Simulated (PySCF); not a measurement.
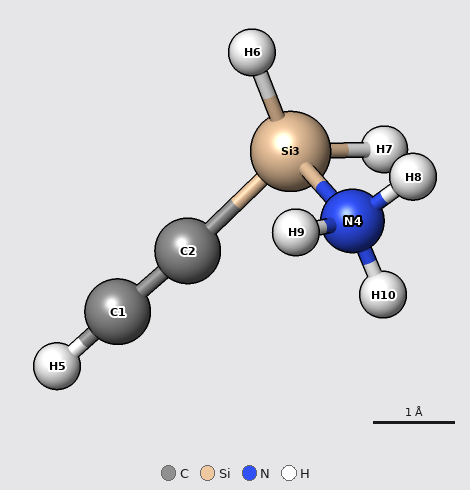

**Figure 1.** The structure (ball-and-stick view, seen at a tilt; atoms are numbered from 1 in the order of the input). Bond lengths as drawn: C–C 1.21 Å, C–H 1.05 Å, C–Si 1.83 Å, H–N 1.02 Å, H–Si 1.45 to 1.46 Å and N–Si 1.96 Å.

**GW calculation, with input and output: C₂H₆NSi (charge +1)**

C₂H₆NSi, charge +1, SMILES C#C[SiH2][NH3+], computed with G0W0 (BLYP)/6-31+G*, RKS (PySCF 2.14.0).

The geometry comes from this level: GFN2-xTB.

### The input (run.py)
```python
from pyscf import gto, dft, gw

mol = gto.Mole()
mol.atom = [
    ('C', (-1.722560, 1.098510, -1.549220)),
    ('C', (-0.719020, 0.819990, -0.941620)),
    ('Si', (0.864410, 0.513270, -0.071450)),
    ('N', (0.345510, -1.057670, 0.978000)),
    ('H', (-2.611680, 1.320730, -2.070940)),
    ('H', (1.187200, 1.439950, 1.003070)),
    ('H', (1.932120, -0.060810, -0.876000)),
    ('H', (1.109780, -1.397070, 1.563720)),
    ('H', (-0.443600, -0.848470, 1.591720)),
    ('H', (0.057850, -1.828420, 0.372730)),
]
mol.verbose = 3
mol.charge = 1
mol.max_memory = 1860
mol.basis = '6-31+g*'
mol.build()

ks = dft.RKS(mol, xc='blyp')
ks.conv_tol = 1e-10
ks.grids.level = 4
ks.kernel()
if not ks.converged:
    ks = ks.newton().run(ks.mo_coeff, ks.mo_occ)

e_tot = ks.e_tot
print('E = %.10f Eh' % e_tot)

nocc = mol.nelec[0]
orbs = list(range(max(0, nocc - 2), min(mol.nao, nocc + 2)))
mygw = gw.GW(ks, freq_int='ac')
mygw.orbs = orbs
mygw.kernel()
print('orbital   mean field (eV)   quasiparticle (eV)')
for p in orbs:
    print('%4d %12.4f %12.4f' % (p + 1, ks.mo_energy[p] * 27.211386, mygw.mo_energy[p] * 27.211386))
```

Run as:
```bash
OMP_NUM_THREADS=1 python run.py
```

### Log
```
converged SCF energy = -423.690870785927
E = -423.6908707859 Eh

WARN: GW QP energies may not be sorted from min to max

orbital   mean field (eV)   quasiparticle (eV)
  18     -11.5995     -14.4873
  19     -11.4530     -14.4116
  20      -6.7047      -3.7923
  21      -5.3354      -2.0855
```

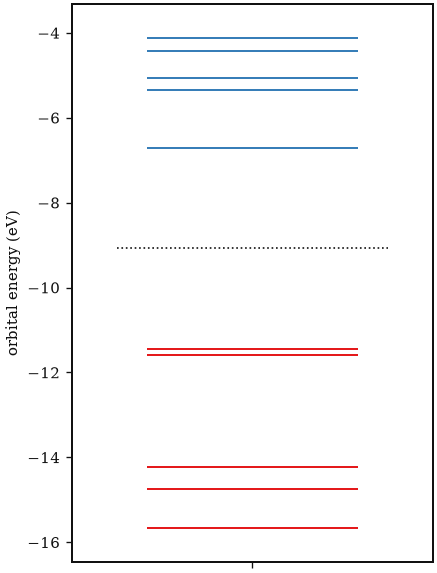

**Figure 2.** Orbital energies near the frontier; the dotted line parts filled from empty levels, and levels within 0.02 eV of each other stand side by side. Highest filled −11.45 eV, lowest empty −6.70 eV, 4.75 eV apart.

### Summary

- outcome: converged
- total energy: −423.690871 hartree
- basis functions: 88
- HOMO: −11.45 eV
- LUMO: −6.70 eV
- hardware: 1 thread of Arm Neoverse V1, 24 GiB of memory available, shared host
- wall time: 30 s
- peak memory: 0.48 GiB

### Notes

Also noted for this run: dipole of an ion depends on the origin.
